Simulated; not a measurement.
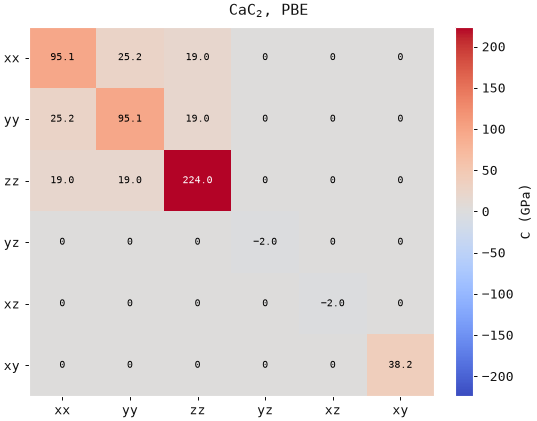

How it was computed, with an electronic-structure code: plane-wave density functional theory, PAW datasets, Gaussian smearing 0.05 eV: elastic constants from the stress of strained cells with relaxed atoms, Voigt order in the Cartesian frame of the cell vectors, engineering shear strains. Level: PBE, no spin polarisation.

```tsv
setting	value
PAW set	soft_2
wave cutoff	420 eV
k mesh	12×12×12
symmetry use	detected
```

The given structure:
```
CELL_PARAMETERS angstrom
-1.94500 1.94500 3.19577
1.94500 -1.94500 3.19577
1.94500 1.94500 -3.19577
ATOMIC_POSITIONS crystal
Ca 0.00000 0.00000 0.00000
C 0.40140 0.40140 0.00000
C 0.59860 0.59860 0.00000
```

**Figure.** Stiffness matrix in Voigt order for CaC₂, space group I4/mmm (No. 139) (cell built by us, not taken from a database).

Its least eigenvalue is close to zero (−2.0 GPa), so the crystal is at the edge of mechanical stability.

Time and hardware: the PBE elastic-constant run behind this (3 atoms in its input) took 2.1 min of wall time on 2 threads of Arm Neoverse V2, with a peak memory of 0.56 GiB. The host was shared, so the time is rough. The program was a development build.
